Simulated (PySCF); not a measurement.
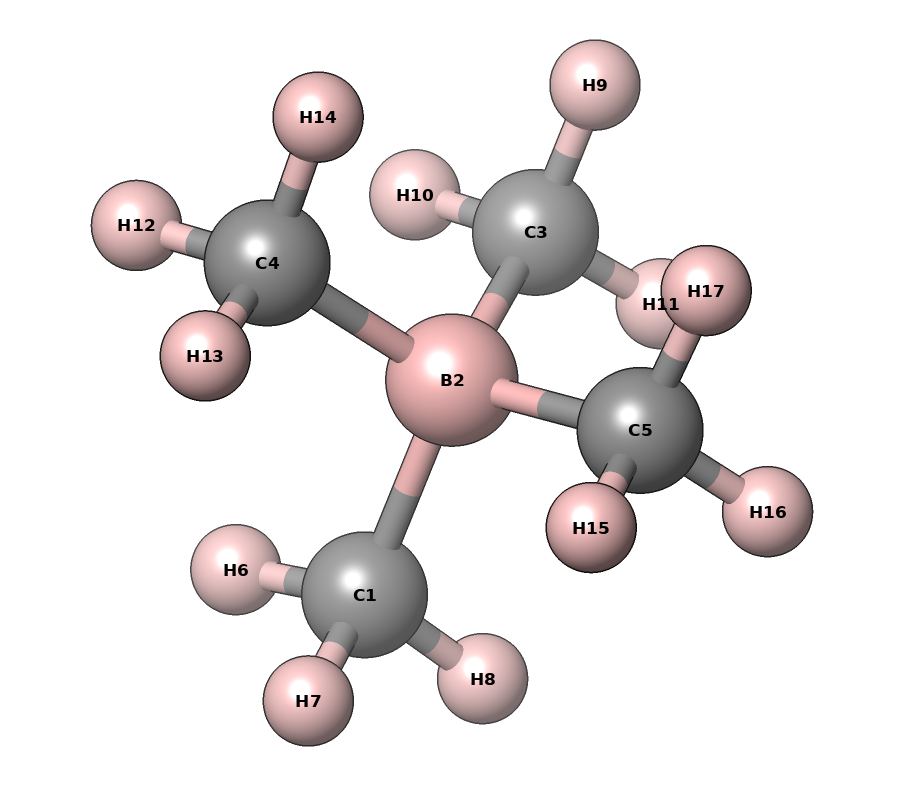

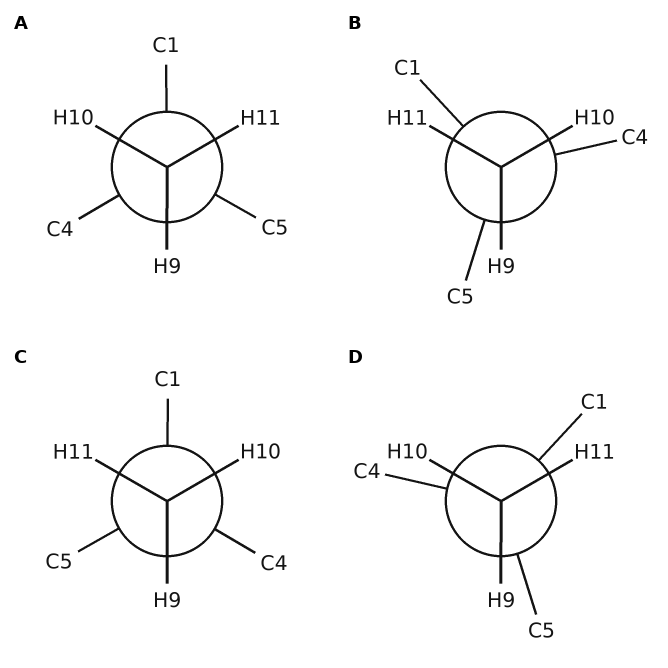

Atoms fade into the background with distance from the viewer. Bonds that would overlap in a projection are set slightly apart. Charge −1, singlet. Computed geometry: PBE0-D3(BJ)/def2-SVP optimisation. No frequency run is at hand to confirm it as a minimum.

**Which Newman projection shows the view along C3–B2, with C3 in front?**

A. The torsion angle H9–C3–B2–C1 is 180°, antiperiplanar (anti).

The PBE0-D3(BJ)/def2-SVP geometry optimisation behind this (17 atoms in its input) took 22 s of wall time on one thread of Arm Neoverse V1, with a peak memory of 0.56 GiB. The host was shared, so the time is rough.
